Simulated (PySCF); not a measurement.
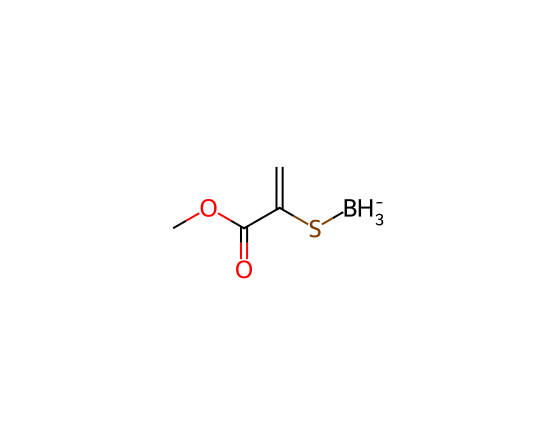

State: charge −1, singlet. The geometry was computed by an optimisation with GFN2-xTB. No frequency run is at hand to confirm it as a minimum. Properties computed with CAM-B3LYP/def2-SVPD, gas phase (PySCF 2.14.0).

What does the calculation give?

The species is C4H8BO2S(-) (`[BH3-]SC(=C)C(=O)OC`).
- HOMO energy (Kohn–Sham orbital): −2.64 eV
- mean static polarisability: 107.8 bohr³

The geometry is semi-empirical. Around B such bond lengths and angles can be off by a tenth of an ångström or more and by several degrees, and values that hang on the shape move with them.

Run time: the TDDFT CAM-B3LYP/def2-SVPD run behind this (16 atoms in its input) took 60 s on one thread of Arm Neoverse V1, with a peak memory of 1.1 GiB. The host was shared, so the time is rough.
